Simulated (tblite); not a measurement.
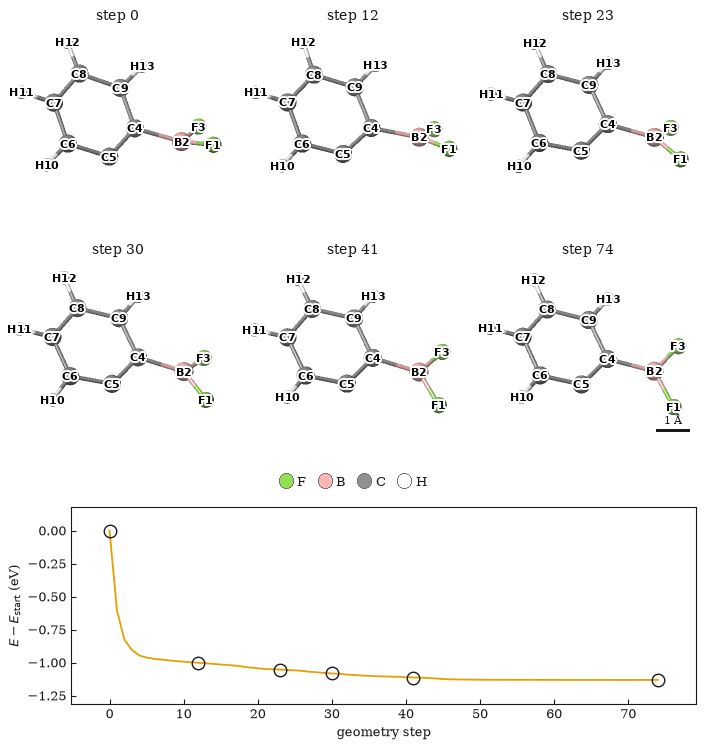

Frames of a relaxation of C₆H₄BF₂ (multiplicity 2), marked on the history of the run. The picture is a ball-and-stick view, seen at a tilt.

These are results of GFN2-xTB geometry optimisation, gas phase in tblite 0.8.0, not measurements. 

Q: Describe the path.

A: The largest move after the best rigid fit is that of F1, 1.10 Å. By element the largest moves are F 1.10 Å, H 0.26 Å, C 0.23 Å, B 0.19 Å. Near-neighbour distances that change, for instance: F1–B2 1.477 → 1.318 Å, B2–F3 1.446 → 1.322 Å, C4–C9 1.369 → 1.412 Å, C5–C6 1.396 → 1.362 Å. Among the angles between lasting bonds that change: F1–B2–C4 115.3° → 123.8°, C4–C5–C6 118.7° → 126.1°, C5–C4–C9 120.9° → 115.4°. After 74 geometry steps the energy has fallen by 1.131 eV. From step 0 to 12: F1 moves most (0.20 Å), energy −1.001 eV. From step 12 to 23: F1 moves most (0.35 Å), energy −0.052 eV. From step 23 to 30: F1 moves most (0.27 Å), energy −0.029 eV. From step 30 to 41: F3 moves most (0.26 Å), energy −0.030 eV. From step 41 to 74: F3 moves most (0.24 Å), energy −0.019 eV.

```json
{"step": "0", "E − E(0), eV": "0.0000"}
{"step": "1", "E − E(0), eV": "-0.6046"}
{"step": "2", "E − E(0), eV": "-0.8248"}
{"step": "3", "E − E(0), eV": "-0.9037"}
{"step": "4", "E − E(0), eV": "-0.9453"}
{"step": "5", "E − E(0), eV": "-0.9622"}
{"step": "6", "E − E(0), eV": "-0.9714"}
{"step": "7", "E − E(0), eV": "-0.9770"}
{"step": "8", "E − E(0), eV": "-0.9830"}
{"step": "9", "E − E(0), eV": "-0.9885"}
{"step": "10", "E − E(0), eV": "-0.9932"}
{"step": "13", "E − E(0), eV": "-1.0052"}
{"step": "17", "E − E(0), eV": "-1.0233"}
{"step": "20", "E − E(0), eV": "-1.0436"}
{"step": "23", "E − E(0), eV": "-1.0530"}
{"step": "27", "E − E(0), eV": "-1.0696"}
{"step": "30", "E − E(0), eV": "-1.0824"}
{"step": "34", "E − E(0), eV": "-1.0980"}
{"step": "37", "E − E(0), eV": "-1.1048"}
{"step": "40", "E − E(0), eV": "-1.1104"}
{"step": "44", "E − E(0), eV": "-1.1198"}
{"step": "47", "E − E(0), eV": "-1.1277"}
{"step": "50", "E − E(0), eV": "-1.1296"}
{"step": "54", "E − E(0), eV": "-1.1302"}
{"step": "57", "E − E(0), eV": "-1.1305"}
{"step": "61", "E − E(0), eV": "-1.1309"}
{"step": "64", "E − E(0), eV": "-1.1310"}
{"step": "67", "E − E(0), eV": "-1.1311"}
{"step": "71", "E − E(0), eV": "-1.1313"}
{"step": "74", "E − E(0), eV": "-1.1313"}
```

Timing: the GFN2-xTB geometry optimisation behind this (13 atoms in its input) took 0.73 s of wall time on one thread of Intel Xeon Platinum 8259CL, with a peak memory of 0.18 GiB. The host was shared with other jobs.
